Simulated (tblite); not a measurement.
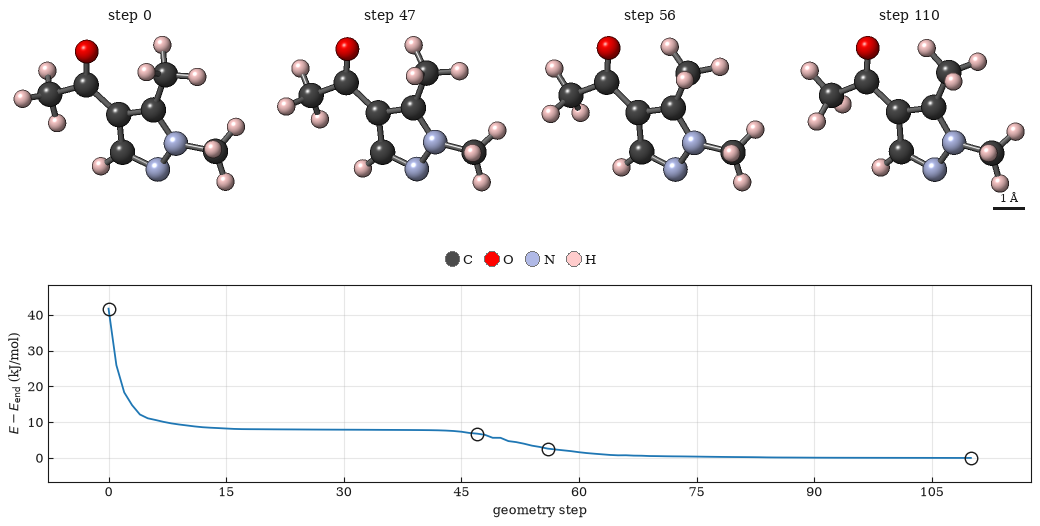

Frames of a relaxation of C₇H₁₀N₂O, marked on the history of the run. The picture is a ball-and-stick view, seen at a tilt.

Theory: GFN2-xTB geometry optimisation, gas phase (tblite 0.8.0). 

Describe the path.

Answer. After 110 geometry steps the energy has fallen by 41.8 kJ/mol. An H atom moves most after the best rigid fit: 0.94 Å. Largest moves by element: H 0.94 Å, O 0.25 Å, C 0.17 Å, N 0.17 Å. Near-neighbour distances that change, for instance: C–N 1.348 → 1.312 Å, C–H 1.123 → 1.091 Å, C–O 1.246 → 1.215 Å, C–N 1.460 → 1.433 Å. Bond angles that change, for instance: H–C–H 115.5° → 109.5°, N–C–H 105.0° → 110.7°, N–C–H 124.4° → 120.0°. Groups turn about C–C by about 55°, C–C by about 50°. From step 0 to 47: H atoms move most (0.34 Å), energy −35.0 kJ/mol. From step 47 to 56: an H atom moves most (0.35 Å), energy −4.18 kJ/mol. From step 56 to 110: an H atom moves most (0.35 Å), energy −2.62 kJ/mol.

```
step  E − E(0), kJ/mol
   0              0.00
   1            -15.80
   2            -23.42
   3            -26.98
   4            -29.60
   5            -30.66
   6            -31.14
   7            -31.65
   8            -32.08
   9            -32.40
  10            -32.67
  15            -33.52
  21            -33.75
  26            -33.81
  31            -33.86
  36            -33.91
  42            -34.02
  47            -34.95
  52            -37.32
  57            -39.39
  63            -40.74
  68            -41.13
  73            -41.32
  78            -41.46
  84            -41.60
  89            -41.66
  94            -41.70
  99            -41.72
 105            -41.74
 110            -41.75
```

Run time: the GFN2-xTB geometry optimisation behind this (20 atoms in its input) needed 0.66 s of wall time on one thread of Arm Neoverse V2, with a peak memory of 0.18 GiB. The host was shared, so the time is rough.
